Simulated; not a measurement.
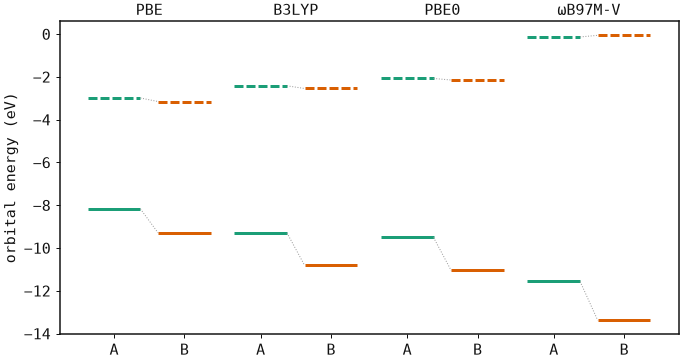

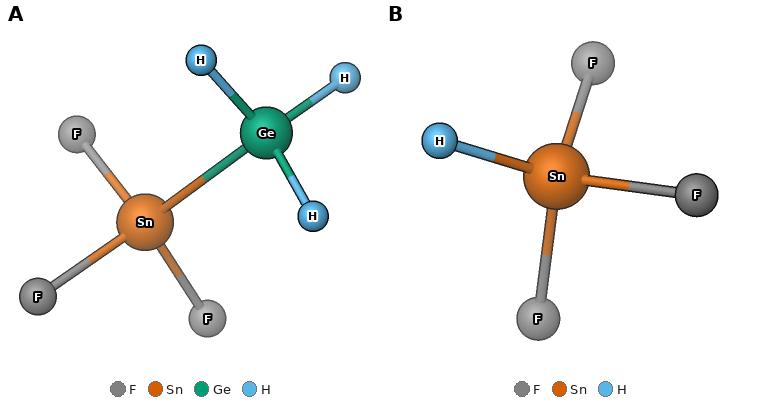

One change: A, SnGeH₃F₃ (SMILES [F][Sn]([F])([F])[GeH3]), becomes B, SnHF₃ (SMILES [F][SnH]([F])[F]). GeH₃ on Sn is replaced by H. HOMO (solid) and LUMO (dashed) computed in def2-TZVPP at PBE0-D4/def2-TZVP geometries, both minima by their frequencies, gas phase.

Q: What does the change do to HOMO and LUMO?

A: PBE: the HOMO falls by 1.12 eV, the LUMO falls by 0.16 eV, and the separation goes from 5.18 to 6.13 eV. B3LYP: the HOMO falls by 1.51 eV, the LUMO falls by 0.12 eV, and the separation goes from 6.88 to 8.26 eV. PBE0: the HOMO falls by 1.54 eV, the LUMO falls by 0.07 eV, and the separation goes from 7.43 to 8.90 eV. ωB97M-V: the HOMO falls by 1.81 eV, the LUMO rises by 0.08 eV, and the separation goes from 11.43 to 13.32 eV.

Q: Do the functionals agree on the effect?

A: Not on every direction; the HOMO shift lies between −1.81 and −1.12 eV and the LUMO shift between −0.16 and 0.08 eV, while the separations themselves differ by up to 7.2 eV between functionals.

Known limits of this run: core potentials past krypton; spin-orbit coupling is left out, and with Sn it can shift these values.
